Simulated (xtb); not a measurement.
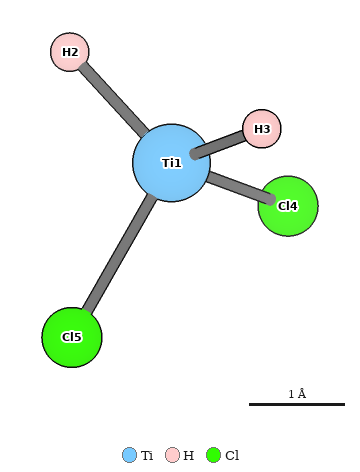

The structure (ball-and-stick view, seen at a tilt; atoms are numbered from 1 in the order of the input). Sticks mark near contacts.

# TiH2Cl2: energy and gradient calculation

- system: TiH2Cl2, SMILES [H][Ti]([H])([Cl])[Cl]
- method: GFN0-xTB (xtb 6.7.1)

The geometry comes from this level: GFN2-xTB.

Input file (struc.tmol):
```
$coord
      0.274350438773     -0.000283458919      0.192279633181  ti
      0.155656740885     -0.029971056337      3.273081236897  h
      3.128044756832      0.017215404995     -0.975741187189  h
     -1.788039961860      3.201555103080     -1.215698610494  cl
     -1.770049769153     -3.188515992820     -1.273921072394  cl
$end
```

Machine: 1 thread of AMD EPYC (Zen 5), 16 GiB of memory available, shared host.

Launched with:
```bash
xtb --grad --gfn 0 -P 1 -- struc.tmol > out.txt
```

What the program printed:
```
* xtb version 6.7.1
   ID    Z sym.   atoms
    1   22 ti     1
    2    1 h      2, 3
    3   17 cl     4, 5

           -------------------------------------------------
          |                Calculation Setup                |
           -------------------------------------------------

          program call               : xtb --grad --gfn 0 -P 1 -- struc.tmol
          coordinate file            : struc.tmol
          omp threads                :                     1

           -------------------------------------------------
          |                 G F N 0 - x T B                 |
           -------------------------------------------------

      * Hamiltonian:
        H0-scaling (s, p, d)           2.000000    2.486800    2.270000
        zeta-weighting                 1.000000
      * Dispersion:
        s8                             2.850000
        a1                             0.800000
        a2                             4.600000
        s9                             0.000000
      * Repulsion:
        kExp                           1.500000
        rExp                           1.000000
      * Coulomb:
        alpha                          0.000000
        third order                    atomic
        anisotropic                    false
      * Polar bond correction:
        rad-shift                      0.053700
        strength                      -0.012900
        en-exp                         3.484700
        en-scale                       0.509700

          ...................................................
          :                      SETUP                      :
          :.................................................:
          :  # basis functions                  34          :
          :  # atomic orbitals                  31          :
          :  # shells                           13          :
          :  # electrons                        20          :
          :  electronic temp.          300.0000000     K    :
          :  accuracy                    1.0000000          :
          :  -> integral cutoff          0.2500000E+02      :
          :  -> integral neglect         0.1000000E-07      :
          ...................................................
  Checking positiv definite overlap ...  done.

         #    Occupation            Energy/Eh            Energy/eV
      -------------------------------------------------------------
         1        2.0000           -0.9839364             -26.7743
       ...           ...                  ...                  ...
         4        2.0000           -0.4734950             -12.8845
         5        2.0000           -0.4593621             -12.4999
         6        2.0000           -0.4515812             -12.2882
         7        2.0000           -0.4508692             -12.2688
         8        2.0000           -0.4505642             -12.2605
         9        2.0000           -0.4505293             -12.2595
        10        2.0000           -0.4450563             -12.1106 (HOMO)
        11                         -0.2951899              -8.0325 (LUMO)
        12                         -0.2905786              -7.9070
        13                         -0.2550938              -6.9415
        14                         -0.2429197              -6.6102
        15                         -0.2366275              -6.4390
       ...                                ...                  ...
        31                          0.9589805              26.0952
      -------------------------------------------------------------
                  HL-Gap            0.1498664 Eh            4.0781 eV
             Fermi-level            0.0000000 Eh            0.0000 eV

 EHT (total)                   0 d,  0 h,  0 min,  0.001 sec
 EHT setup                      ...        0 min,  0.000 sec (  3.117%)
 Coordination number            ...        0 min,  0.000 sec (  1.293%)
 EEQ model density              ...        0 min,  0.000 sec (  0.955%)
 D4 Dispersion                  ...        0 min,  0.000 sec (  5.980%)
 Integral evaluation            ...        0 min,  0.000 sec ( 27.183%)
 Cholesky factorization         ...        0 min,  0.000 sec (  2.937%)
 Zeroth order Hamiltonian       ...        0 min,  0.000 sec ( 14.118%)
 Gradient calculation           ...        0 min,  0.000 sec ( 40.801%)

         :::::::::::::::::::::::::::::::::::::::::::::::::::::
         ::                     SUMMARY                     ::
         :::::::::::::::::::::::::::::::::::::::::::::::::::::
         :: total energy             -11.491989162586 Eh    ::
         :: gradient norm              0.009979848222 Eh/a0 ::
         :: HOMO-LUMO gap              4.078071667189 eV    ::
         ::.................................................::
         :: H0 energy                -11.314099219345 Eh    ::
         :: repulsion energy           0.024532669133 Eh    ::
         :: electrostat energy        -0.201109114118 Eh    ::
         :: -> Gsolv                   0.000000000000 Eh    ::
         ::    -> Gsasa                0.000000000000 Eh    ::
         ::    -> Gshift               0.000000000000 Eh    ::
         :: dispersion energy         -0.001313498256 Eh    ::
         :: short-range corr.          0.000000000000 Eh    ::
         :: add. restraining           0.000000000000 Eh    ::
         :: total charge               0.000000000000 e     ::
         :::::::::::::::::::::::::::::::::::::::::::::::::::::

           -------------------------------------------------
          |                Property Printout                |
           -------------------------------------------------

    * Orbital Energies and Occupations

         #    Occupation            Energy/Eh            Energy/eV
      -------------------------------------------------------------
         1        2.0000           -0.9839364             -26.7743
         2        2.0000           -0.9770111             -26.5858
         3        2.0000           -0.5146450             -14.0042
         4        2.0000           -0.4734950             -12.8845
         5        2.0000           -0.4593621             -12.4999
         6        2.0000           -0.4515812             -12.2882
         7        2.0000           -0.4508692             -12.2688
         8        2.0000           -0.4505642             -12.2605
         9        2.0000           -0.4505293             -12.2595
        10        2.0000           -0.4450563             -12.1106 (HOMO)
        11                         -0.2951899              -8.0325 (LUMO)
        12                         -0.2905786              -7.9070
        13                         -0.2550938              -6.9415
        14                         -0.2429197              -6.6102
        15                         -0.2366275              -6.4390
        16                         -0.0859463              -2.3387
        17                         -0.0773949              -2.1060
        18                         -0.0620101              -1.6874
        19                         -0.0614989              -1.6735
        20                         -0.0614127              -1.6711
        21                         -0.0605179              -1.6468
       ...                                ...                  ...
        31                          0.9589805              26.0952
      -------------------------------------------------------------
                  HL-Gap            0.1498664 Eh            4.0781 eV
             Fermi-level            0.0000000 Eh            0.0000 eV

     #   Z          covCN         q      C6AA      α(0)
     1  22 ti       3.267     1.072   201.985    31.377
     2   1 h        0.874    -0.170     8.834     4.654
     3   1 h        0.874    -0.170     8.831     4.653
     4  17 cl       0.761    -0.366   108.743    15.939
     5  17 cl       0.761    -0.366   108.739    15.939

 Mol. C6AA /au·bohr⁶  :       1641.760320
 Mol. C8AA /au·bohr⁸  :      93636.702519
 Mol. α(0) /au        :         72.561009

Wiberg/Mayer (AO) data.
largest (>0.10) Wiberg bond orders for each atom

 ---------------------------------------------------------------------------
     #   Z sym  total        # sym  WBO       # sym  WBO       # sym  WBO
 ---------------------------------------------------------------------------
     1  22 ti   3.269 --     4 cl   0.862     5 cl   0.862     2 h    0.772
                             3 h    0.772
     2   1 h    0.767 --     1 ti   0.772
     3   1 h    0.767 --     1 ti   0.772
     4  17 cl   0.878 --     1 ti   0.862
     5  17 cl   0.877 --     1 ti   0.862
 ---------------------------------------------------------------------------

Topologies differ in total number of bonds
Writing topology from bond orders to xtbtopo.mol

 dipole moment from electron density (au)
     X       Y       Z
   0.4302   0.0016   0.3021  total (Debye):    1.336

           -------------------------------------------------
          | TOTAL ENERGY              -11.491989162586 Eh   |
          | GRADIENT NORM               0.009979848222 Eh/α |
          | HOMO-LUMO GAP               4.078071667189 eV   |
           -------------------------------------------------

------------------------------------------------------------------------
------------------------------------------------------------------------
 total:
 *  cpu-time:     0 d,  0 h,  0 min,  0.007 sec
 * ratio c/w:     0.999 speedup
 SCF:
 *  cpu-time:     0 d,  0 h,  0 min,  0.001 sec
 * ratio c/w:     0.995 speedup
```

Standard error:
```
normal termination of xtb
```

Summary:

```tsv
quantity	value
outcome	converged
electrons treated	20
total energy	−11.491989 hartree
dispersion energy	−0.001313 hartree
basis functions	34
largest force	0.404 eV/Å
HOMO	−12.11 eV
LUMO	−8.03 eV
dipole moment	1.34 D
peak memory	0.071 GiB
```
